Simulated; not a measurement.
C2H9BSSi (SMILES BS[SiH2]CC)

Input

```
crystal:
  periodic: [false, false, false]
  atoms:
    - { symbol: B, position_ang: [-1.7935, 0.1368, 1.8089] }
    - { symbol: S, position_ang: [-0.0258, -0.0846, 2.197] }
    - { symbol: Si, position_ang: [0.2908, -1.1994, 0.3809] }
    - { symbol: C, position_ang: [0.2534, -0.0793, -1.1137] }
    - { symbol: C, position_ang: [1.2004, 1.0334, -1.0756] }
    - { symbol: H, position_ang: [-2.1778, 1.1427, 1.1719] }
    - { symbol: H, position_ang: [-2.619, -0.6035, 2.1597] }
    - { symbol: H, position_ang: [1.715, -1.7579, 0.4307] }
    - { symbol: H, position_ang: [-0.6509, -2.2773, 0.3353] }
    - { symbol: H, position_ang: [0.3529, -0.7, -1.9974] }
    - { symbol: H, position_ang: [-0.856, 0.3339, -1.1322] }
    - { symbol: H, position_ang: [1.1213, 1.6756, -1.9522] }
    - { symbol: H, position_ang: [2.1811, 0.6569, -1.0334] }
    - { symbol: H, position_ang: [0.9951, 1.6933, -0.1509] }
basis:
  gaussian:
    orbitals: "6-31G*"
hamiltonian:
  xc: cam_b3lyp
output:
  orbitals: {}
```

Command:

```sh
python run_energy.py
```

Level of theory: SCF cam_b3lyp, Gaussian basis.

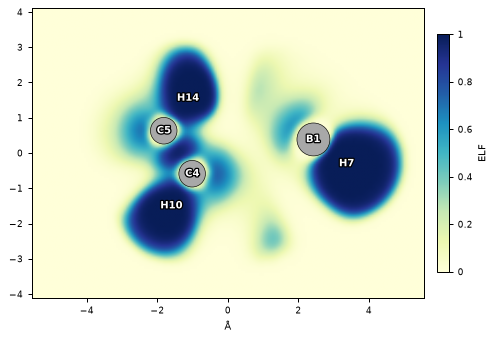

Figure 1. ELF on the plane of atoms C5, C4 and H10. Grey discs cover the atomic cores.

### Read the bonding off the picture.

The section cuts through B, C and H sites.
C–C (1.46 Å): the ELF peaks at about 0.95 between the atoms (localised, covalent bonding).
B–H (1.16 Å): the ELF climbs to about 1 towards the hydrogen, as it does in any bond to H: a covalent bond by its length.

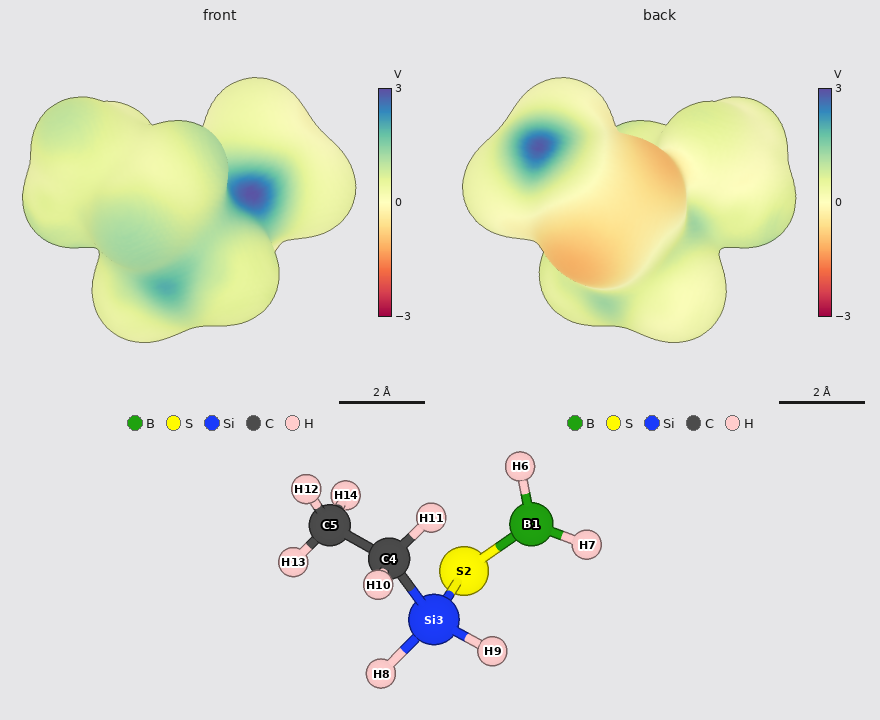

Figure 2. The electrostatic potential painted on the density surface at 0.004 e/bohr³, seen from the front and from behind; the colour scale runs from red (negative) to blue (positive). The bare structure is drawn below in the same view.

### Which sites attract a positive test charge, and which a negative one?

A positive charge is drawn to the negative regions and a negative charge to the positive ones. The most negative region (about −1.0 V, or −23 kcal/mol for a unit charge) lies over S2, the most positive (about +2.8 V, or +65 kcal/mol for a unit charge) over B1.

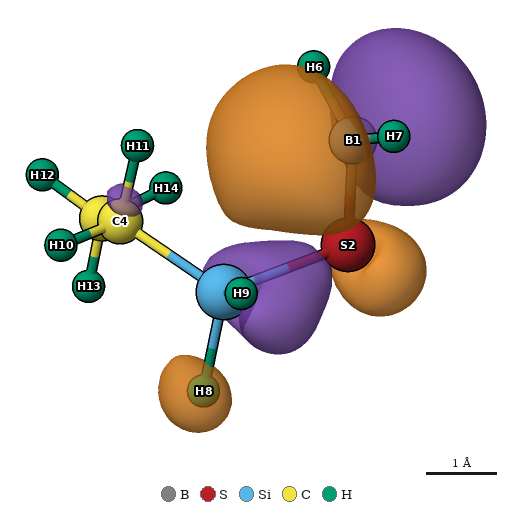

Figure 3. One frontier orbital at ±0.1 Å⁻³ᐟ² (orange and purple are the two phases), seen at a tilt.

### Which orbital is it: HOMO or LUMO?

The LUMO, at −0.80 eV. Its weight (Hirshfeld) is mainly on B1 (about 55 %), S2 (about 15 %), Si3 (about 10 %) and H7 (about 5 %).

Cost: the run behind this (14 atoms in its input) took 4.6 s of wall time on one thread of Arm Neoverse V2. The host was shared, and the program was a development build.
